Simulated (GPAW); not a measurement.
# Eigenchannels: CO in line between two Cu chains

The transmission of CO in line between two Cu chains is taken apart here into eigenchannels, independent ways through the junction (PBE in GPAW, DZP basis). They are numbered by size at each energy, so that one number can stand for different waves at different energies. The atoms stand where they were built, without relaxation. Both spins are treated alike.

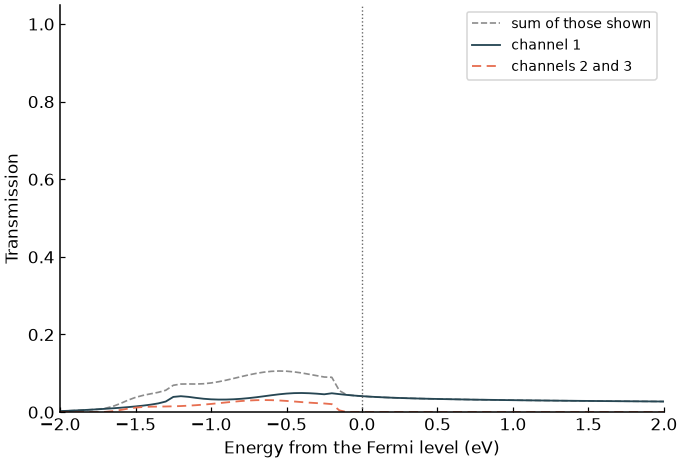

At the Fermi level channel 1, channel 2 and channel 3 pass 0.04, 0.00 and 0.00 of an electron wave for each spin; at low temperature practically all the current takes one of them. The leads are straight, evenly spaced chains, which a free chain of such atoms needn't be.

Values given without a source come from calculations.

Measured cost: 70 s on 1 thread of Intel Xeon Platinum 8375C at 2.90GHz (Ice Lake), shared host (GPAW, transmission, PBE, LCAO, Cu10CO, 12 atoms, k-mesh 1×1×3, basis dzp, transverse mesh 1×1).
